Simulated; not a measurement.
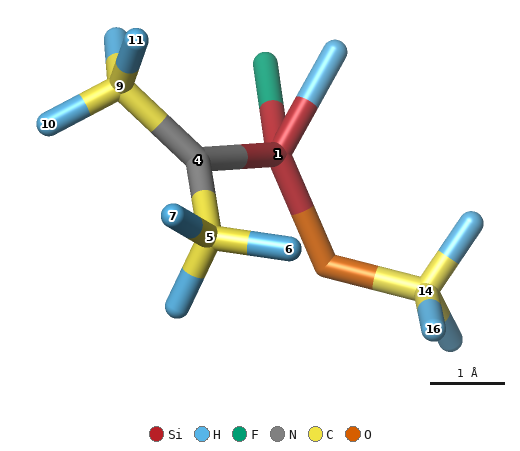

Figure 1. The starting structure (stick view, seen at a tilt; atoms are numbered from 1 in the order of the input). Bond lengths as drawn: C–H 1.11 Å, C–N 1.47 Å, C–O 1.42 Å, F–Si 1.79 Å, H–Si 1.66 Å, N–Si 1.82 Å and O–Si 1.68 Å.

## Run report: C3H10FNOSi, geometry relaxation (part 1 of 3)

- system: C3H10FNOSi
- method: RHF/cc-pVDZ

The input holds or restrains some coordinates. It belongs to a series of runs on one base structure; here: pulled along the bonds that form and break, towards end B. Figures and captions count atoms from 1; the log counts them from 0 in places.

**The input**
```yaml
crystal:
  periodic: [false, false, false]
  atoms:
    - { symbol: Si, position_ang: [0.0, 0.0, 0.0] }
    - { symbol: H, position_ang: [0.8854, 0.0, 1.4041] }
    - { symbol: F, position_ang: [1.7331, 0.0, 0.448] }
    - { symbol: "N", position_ang: [-0.8572, 1.4851, -0.6061] }
    - { symbol: C, position_ang: [-2.2719, 1.4087, -0.9981] }
    - { symbol: H, position_ang: [-2.8245, 0.7784, -0.2704] }
    - { symbol: H, position_ang: [-2.7088, 2.429, -1.0098] }
    - { symbol: H, position_ang: [-2.3521, 0.9607, -2.0106] }
    - { symbol: C, position_ang: [-0.1354, 2.762, -0.7039] }
    - { symbol: H, position_ang: [-0.2436, 3.1711, -1.73] }
    - { symbol: H, position_ang: [-0.5567, 3.4827, 0.0276] }
    - { symbol: H, position_ang: [0.9399, 2.5975, -0.4831] }
    - { symbol: O, position_ang: [-0.7913, -1.3709, -0.5594] }
    - { symbol: C, position_ang: [-1.5365, -2.2685, 0.2501] }
    - { symbol: H, position_ang: [-1.2251, -2.1576, 1.3097] }
    - { symbol: H, position_ang: [-2.6187, -2.04, 0.1571] }
    - { symbol: H, position_ang: [-1.349, -3.3106, -0.083] }
basis:
  gaussian: { orbitals: cc-pVDZ }
hamiltonian:
  xc: hf
relax:
  f_tol: 0.15
  max_steps: 25
  restrain:
    - { distance: [1, 2], at: 0.92, k: 30.0 }
    - { distance: [0, 1], at: 2.66, k: 30.0 }
    - { distance: [0, 2], at: 2.79, k: 30.0 }
output:
  orbitals: {}
```

Machine: 4 threads of Intel Xeon (Sapphire Rapids), 32 GiB of memory available, shared host.

Launched with:
```bash
dft run input.yaml --threads 4 --pin off --max-ram 5120MiB --backend cpu --events-out ev --progress --plain --runs-dir out
```

**Output**
```
The last accepted step is kept in [file] (removed where the run ends without a failure and the disk answers)
Engine: dft, x86_64-unknown-linux-gnu
Functional definition: HF
  exchange = exact_x
  correlation = 0
1616 factors; integrals over basis functions are off by at most 4.4e-4 eV
mean field evaluation 1: about -17329.7539 eV, gradient 4.3e1 eV
mean field evaluation 2: about -17329.9984 eV, gradient 4.3e1 eV
mean field evaluation 4: about -17334.2667 eV, gradient 4.6e0 eV
mean field evaluation 8: about -17334.3653 eV, gradient 4.8e-1 eV
mean field -17334.36902913 eV, -637.0263121630 hartree, gradient 2.7e-5 eV, S^2 0.000000; 0 other end points of the search recorded, 0 dependent functions left out
the calculation of the forces begins
reference -17334.36902913 eV, -637.0263121630 hartree; 33, 33 occupied and 119, 119 virtual orbitals, 1616 factors
relax step   1: F+E_penalty+E_count = -17334.36902913 eV  Δ(F+E_penalty+E_count) = +0.000e0 eV  max|allowed force component| = 5.192e0 eV/Å  E_restraint = 31.91962985 eV  max|allowed force component, restraints' pulls added| = 4.693e1 eV/Å  Δτ_max = 0.0000 Å  (40 SCF iters, accepted)
  distance H 1 - F 2 = 1.2778 Å
  distance Si 0 - H 1 = 1.6599 Å
  distance Si 0 - F 2 = 1.7901 Å
these checks for a lower state are left out or cut short: starts, cluster_reference, orbital_swaps, neighbouring_geometries, increment
1616 factors; integrals over basis functions are off by at most 4.4e-4 eV
mean field evaluation 16: about -17333.1645 eV, gradient 9.5e-1 eV
mean field -17333.45560554 eV, -636.9927444653 hartree, gradient 1.9e-5 eV, S^2 0.000000; 0 other end points of the search recorded, 0 dependent functions left out
[... from here on the field's lines of each further geometry are left out, up to the last ...]
relax step   2: F+E_penalty+E_count = -17333.45560554 eV  Δ(F+E_penalty+E_count) = +9.134e-1 eV  max|allowed force component| = 5.926e0 eV/Å  E_restraint = 16.57868284 eV  max|allowed force component, restraints' pulls added| = 3.150e1 eV/Å  Δτ_max = 0.1951 Å  (42 SCF iters, accepted)
relax step   3: F+E_penalty+E_count = -17333.16001111 eV  Δ(F+E_penalty+E_count) = +2.956e-1 eV  max|allowed force component| = 6.281e0 eV/Å  E_restraint = 5.79006300 eV  max|allowed force component, restraints' pulls added| = 1.618e1 eV/Å  Δτ_max = 0.1954 Å  (44 SCF iters, accepted)
relax step   4: F+E_penalty+E_count = -17333.93201181 eV  Δ(F+E_penalty+E_count) = -7.720e-1 eV  max|allowed force component| = 6.540e0 eV/Å  E_restraint = 0.67624165 eV  max|allowed force component, restraints' pulls added| = 5.623e0 eV/Å  Δτ_max = 0.1950 Å  (36 SCF iters, accepted)
relax step   5: F+E_penalty+E_count = -17335.28257938 eV  Δ(F+E_penalty+E_count) = -1.351e0 eV  max|allowed force component| = 4.142e0 eV/Å  E_restraint = 0.04513815 eV  max|allowed force component, restraints' pulls added| = 3.155e0 eV/Å  Δτ_max = 0.1948 Å  (36 SCF iters, accepted)
relax step   6: F+E_penalty+E_count = -17336.23577836 eV  Δ(F+E_penalty+E_count) = -9.532e-1 eV  max|allowed force component| = 1.485e0 eV/Å  E_restraint = 0.04145289 eV  max|allowed force component, restraints' pulls added| = 1.867e0 eV/Å  Δτ_max = 0.1946 Å  (36 SCF iters, accepted)
relax step   7: F+E_penalty+E_count = -17336.61453014 eV  Δ(F+E_penalty+E_count) = -3.788e-1 eV  max|allowed force component| = 1.329e0 eV/Å  E_restraint = 0.02952108 eV  max|allowed force component, restraints' pulls added| = 1.329e0 eV/Å  Δτ_max = 0.1986 Å  (36 SCF iters, accepted)
relax step   8: F+E_penalty+E_count = -17336.76687545 eV  Δ(F+E_penalty+E_count) = -1.523e-1 eV  max|allowed force component| = 1.411e0 eV/Å  E_restraint = 0.01665139 eV  max|allowed force component, restraints' pulls added| = 1.453e0 eV/Å  Δτ_max = 0.1946 Å  (34 SCF iters, accepted)
relax step   9: F+E_penalty+E_count = -17336.93058290 eV  Δ(F+E_penalty+E_count) = -1.637e-1 eV  max|allowed force component| = 1.232e0 eV/Å  E_restraint = 0.02508478 eV  max|allowed force component, restraints' pulls added| = 8.000e-1 eV/Å  Δτ_max = 0.2000 Å  (34 SCF iters, accepted)
relax step  10: F+E_penalty+E_count = -17337.06943723 eV  Δ(F+E_penalty+E_count) = -1.389e-1 eV  max|allowed force component| = 1.358e0 eV/Å  E_restraint = 0.08233122 eV  max|allowed force component, restraints' pulls added| = 2.013e0 eV/Å  Δτ_max = 0.1956 Å  (34 SCF iters, accepted)
relax step  11: F+E_penalty+E_count = -17337.13966350 eV  Δ(F+E_penalty+E_count) = -7.023e-2 eV  max|allowed force component| = 9.294e-1 eV/Å  E_restraint = 0.03256568 eV  max|allowed force component, restraints' pulls added| = 7.360e-1 eV/Å  Δτ_max = 0.2000 Å  (35 SCF iters, accepted)
relax step  12: F+E_penalty+E_count = -17337.19051377 eV  Δ(F+E_penalty+E_count) = -5.085e-2 eV  max|allowed force component| = 7.722e-1 eV/Å  E_restraint = 0.02724014 eV  max|allowed force component, restraints' pulls added| = 7.856e-1 eV/Å  Δτ_max = 0.1929 Å  (34 SCF iters, accepted)
relax step  13: F+E_penalty+E_count = -17337.18344077 eV  Δ(F+E_penalty+E_count) = +7.073e-3 eV  max|allowed force component| = 1.839e0 eV/Å  E_restraint = 0.02865290 eV  max|allowed force component, restraints' pulls added| = 2.427e0 eV/Å  Δτ_max = 0.1949 Å  (34 SCF iters, rejected (line search))
relax step  14: F+E_penalty+E_count = -17337.21435697 eV  Δ(F+E_penalty+E_count) = -2.384e-2 eV  max|allowed force component| = 6.187e-1 eV/Å  E_restraint = 0.01877806 eV  max|allowed force component, restraints' pulls added| = 4.851e-1 eV/Å  Δτ_max = 0.0971 Å  (35 SCF iters, accepted)
relax step  15: F+E_penalty+E_count = -17337.23215956 eV  Δ(F+E_penalty+E_count) = -1.780e-2 eV  max|allowed force component| = 6.380e-1 eV/Å  E_restraint = 0.01395145 eV  max|allowed force component, restraints' pulls added| = 2.124e-1 eV/Å  Δτ_max = 0.0968 Å  (35 SCF iters, accepted)
relax step  16: F+E_penalty+E_count = -17337.25037203 eV  Δ(F+E_penalty+E_count) = -1.821e-2 eV  max|allowed force component| = 7.206e-1 eV/Å  E_restraint = 0.01571906 eV  max|allowed force component, restraints' pulls added| = 6.415e-1 eV/Å  Δτ_max = 0.1447 Å  (35 SCF iters, accepted)
relax step  17: F+E_penalty+E_count = -17337.26858930 eV  Δ(F+E_penalty+E_count) = -1.822e-2 eV  max|allowed force component| = 5.502e-1 eV/Å  E_restraint = 0.00926626 eV  max|allowed force component, restraints' pulls added| = 1.624e-1 eV/Å  Δτ_max = 0.1986 Å  (35 SCF iters, accepted)
relax step  18: F+E_penalty+E_count = -17337.27885611 eV  Δ(F+E_penalty+E_count) = -1.027e-2 eV  max|allowed force component| = 5.036e-1 eV/Å  E_restraint = 0.00645871 eV  max|allowed force component, restraints' pulls added| = 1.574e-1 eV/Å  Δτ_max = 0.1549 Å  (35 SCF iters, accepted)
relax step  19: F+E_penalty+E_count = -17337.29168432 eV  Δ(F+E_penalty+E_count) = -1.283e-2 eV  max|allowed force component| = 1.054e0 eV/Å  E_restraint = 0.02504065 eV  max|allowed force component, restraints' pulls added| = 1.311e0 eV/Å  Δτ_max = 0.1977 Å  (34 SCF iters, rejected (line search))
relax step  20: F+E_penalty+E_count = -17337.28662251 eV  Δ(F+E_penalty+E_count) = -7.766e-3 eV  max|allowed force component| = 4.822e-1 eV/Å  E_restraint = 0.00557451 eV  max|allowed force component, restraints' pulls added| = 1.046e-1 eV/Å  Δτ_max = 0.0985 Å  (36 SCF iters, accepted)
relax step  21: F+E_penalty+E_count = -17337.29423521 eV  Δ(F+E_penalty+E_count) = -7.613e-3 eV  max|allowed force component| = 4.548e-1 eV/Å  E_restraint = 0.00641831 eV  max|allowed force component, restraints' pulls added| = 2.379e-1 eV/Å  Δτ_max = 0.0978 Å  (36 SCF iters, accepted)
relax step  22: F+E_penalty+E_count = -17337.29897872 eV  Δ(F+E_penalty+E_count) = -4.744e-3 eV  max|allowed force component| = 7.826e-1 eV/Å  E_restraint = 0.00810025 eV  max|allowed force component, restraints' pulls added| = 7.860e-1 eV/Å  Δτ_max = 0.1494 Å  (34 SCF iters, accepted)
relax step  23: F+E_penalty+E_count = -17337.29779519 eV  Δ(F+E_penalty+E_count) = +1.184e-3 eV  max|allowed force component| = 3.629e-1 eV/Å  E_restraint = 0.00470957 eV  max|allowed force component, restraints' pulls added| = 3.041e-1 eV/Å  Δτ_max = 0.2000 Å  (35 SCF iters, accepted)
relax step  24: F+E_penalty+E_count = -17337.31137681 eV  Δ(F+E_penalty+E_count) = -1.358e-2 eV  max|allowed force component| = 8.434e-1 eV/Å  E_restraint = 0.00993113 eV  max|allowed force component, restraints' pulls added| = 9.935e-1 eV/Å  Δτ_max = 0.1950 Å  (35 SCF iters, accepted)
the calculation of the forces begins
reference -17337.31482975 eV, -637.1345683392 hartree; 33, 33 occupied and 119, 119 virtual orbitals, 1616 factors
relax step  25: F+E_penalty+E_count = -17337.31482975 eV  Δ(F+E_penalty+E_count) = -3.453e-3 eV  max|allowed force component| = 3.095e-1 eV/Å  E_restraint = 0.00242689 eV  max|allowed force component, restraints' pulls added| = 1.490e-1 eV/Å  Δτ_max = 0.2000 Å  (35 SCF iters, accepted)
  distance H 1 - F 2 = 0.9099 Å
  distance Si 0 - H 1 = 2.6621 Å
  distance Si 0 - F 2 = 2.7974 Å
1616 factors; integrals over basis functions are off by at most 9.0e-4 eV
mean field evaluation 192: about -17337.3053 eV, gradient 1.2e0 eV
```

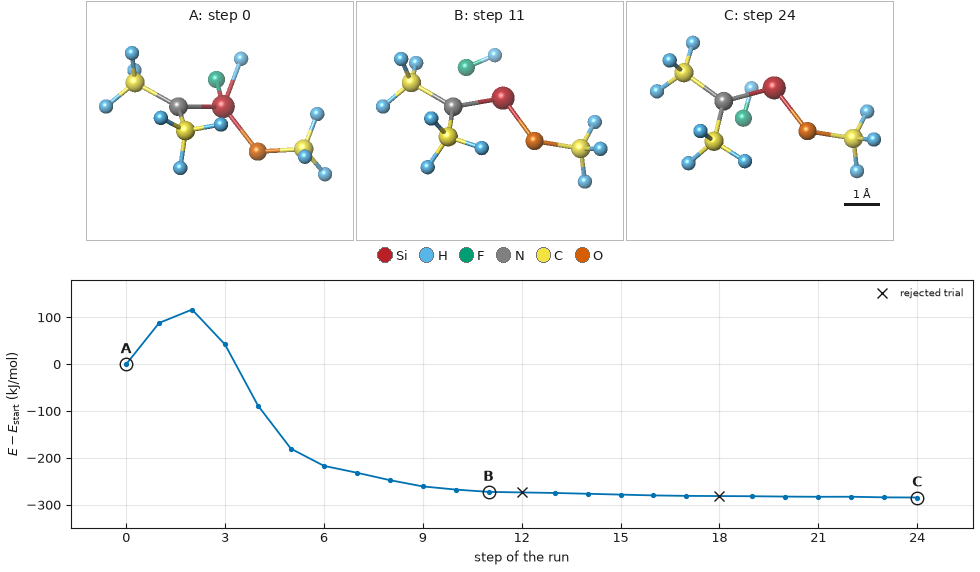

Figure 2. Frames of the restrained relaxation (ball-and-stick view, seen at an oblique angle) above the curves, on which the letters mark them (the first geometry is step 0 here and step 1 in the log).

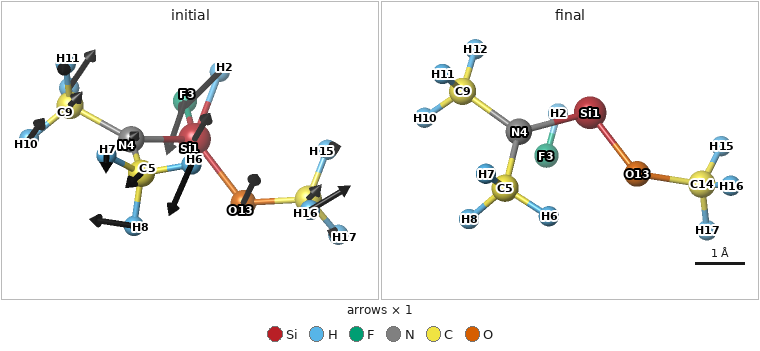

Figure 3. Before (left) and after (right) the restrained relaxation, at one scale (ball-and-stick view, seen at an oblique angle). The black arrows give the displacements, at true length. The atom that moves furthest after the best rigid fit is H2 (1.70 Å). Largest moves by element: H 1.70 Å, F 1.22 Å, O 1.15 Å, Si 0.92 Å, C 0.53 Å, N 0.30 Å. Distances before and after: Si1–F3 1.790 → 2.797 Å, Si1–H2 1.660 → 2.662 Å, H2–F3 1.278 → 0.910 Å, Si1–N4 1.819 → 1.720 Å. New bonds form: H2–F3 (1.28 → 0.91 Å). Bonds break: Si1–F3 (1.79 → 2.80 Å), Si1–H2 (1.66 → 2.66 Å). Among the angles that change: N4–Si1–O13 109.5° → 100.6°, Si1–N4–C5 120.0° → 127.5°, C5–N4–C9 120.0° → 113.1°. The energy falls by 284.2 kJ/mol in 24 geometry steps. Largest force component: 5.2 eV/Å at the start, 0.31 eV/Å at the end. The line search rejected the trial steps at points 12, 18 (counted from 0) and went back. (Atoms are counted from 1 in the order of the input.)

```
mean field -17337.31482975 eV, -637.1345683392 hartree, gradient 4.2e-5 eV, S^2 0.000000; 1 other end points of the search recorded, 0 dependent functions left out
the calculation of the forces begins
reference -17337.31482975 eV, -637.1345683392 hartree; 33, 33 occupied and 119, 119 virtual orbitals, 1616 factors
Total energy: -17337.31482975 eV, -637.1345683392 hartree
Atom 0 at    -0.642205     0.210998     0.698846 Å, force    -0.191368     0.022432     0.249670 eV/Å
Atom 1 at     1.978394    -0.071546     0.325415 Å, force    -0.019915    -0.097598    -0.309547 eV/Å
Atom 2 at     1.816904    -0.252142    -0.551591 Å, force     0.297105     0.012921     0.181359 eV/Å
Atom 3 at    -1.055260     1.500988    -0.360446 Å, force    -0.097139     0.033906    -0.095027 eV/Å
Atom 4 at    -1.945504     1.453321    -1.506166 Å, force     0.007500    -0.010739     0.009423 eV/Å
Atom 5 at    -2.436562     0.487352    -1.563965 Å, force     0.019461    -0.025336     0.024906 eV/Å
Atom 6 at    -2.712668     2.231627    -1.429575 Å, force     0.003023     0.000642    -0.003823 eV/Å
Atom 7 at    -1.392499     1.619336    -2.437570 Å, force    -0.004514     0.008790     0.002752 eV/Å
Atom 8 at    -0.389882     2.779672    -0.210313 Å, force     0.041372    -0.037900     0.001829 eV/Å
Atom 9 at     0.235834     3.007490    -1.080347 Å, force    -0.019639     0.016755    -0.003890 eV/Å
Atom 10 at    -1.112609     3.593210    -0.090288 Å, force    -0.005559    -0.001898     0.002007 eV/Å
Atom 11 at     0.255254     2.773623     0.669946 Å, force    -0.001905     0.021623     0.020584 eV/Å
Atom 12 at    -1.609079    -1.015207     0.084544 Å, force    -0.050351     0.149012    -0.138940 eV/Å
Atom 13 at    -1.701543    -2.325523     0.555969 Å, force     0.029230    -0.093259     0.077177 eV/Å
Atom 14 at    -1.065460    -2.499696     1.430222 Å, force     0.003177     0.007896    -0.000776 eV/Å
Atom 15 at    -2.733017    -2.544507     0.836594 Å, force    -0.018254     0.005173    -0.002417 eV/Å
Atom 16 at    -1.402499    -3.021397    -0.229076 Å, force     0.007775    -0.012419    -0.015287 eV/Å
Dipole moment:     0.047535     0.069663     0.169813 e Å
```

**Trajectory as extended XYZ (Å, eV, eV/Å), 25 frames, from step=1 to step=25**
```
17
Properties=species:S:1:pos:R:3:forces:R:3 step=1 energy=-17334.36903
Si    0.0000    0.0000    0.0000   -1.8809   1.1683   4.0516
H     0.8854    0.0000    1.4041   -4.8251  -0.1302   1.7434
F     1.7331    0.0000    0.4480    3.7829   0.1582  -5.1918
N    -0.8572    1.4851   -0.6061    2.0552  -1.9244   0.2522
C    -2.2719    1.4087   -0.9981    0.5532  -0.1615  -0.2947
H    -2.8245    0.7784   -0.2704    0.1481   0.4641  -0.5470
H    -2.7088    2.4290   -1.0098    0.2334  -0.6506   0.0707
H    -2.3521    0.9607   -2.0106   -0.3477   0.3290   0.5358
C    -0.1354    2.7620   -0.7039   -0.5709  -0.3323  -0.0914
H    -0.2436    3.1711   -1.7300    0.2629  -0.0094   0.5669
H    -0.5567    3.4827    0.0276    0.3687  -0.1949  -0.4394
H     0.9399    2.5975   -0.4831   -0.6979   0.2447  -0.1331
O    -0.7913   -1.3709   -0.5594    0.4986   0.7843  -0.5375
C    -1.5365   -2.2685    0.2501    0.1567  -0.1079   0.3862
H    -1.2251   -2.1576    1.3097   -0.3165  -0.2154  -0.5693
H    -2.6187   -2.0400    0.1571    0.6712  -0.1724   0.0398
H    -1.3490   -3.3106   -0.0830   -0.0920   0.7504   0.1577
```

Timing: the run behind this (17 atoms in its input) took 46 s (wall time) on 4 threads of Intel Xeon Platinum 8488C (Sapphire Rapids). The machine was shared, so the time is rough. The program was a development build.
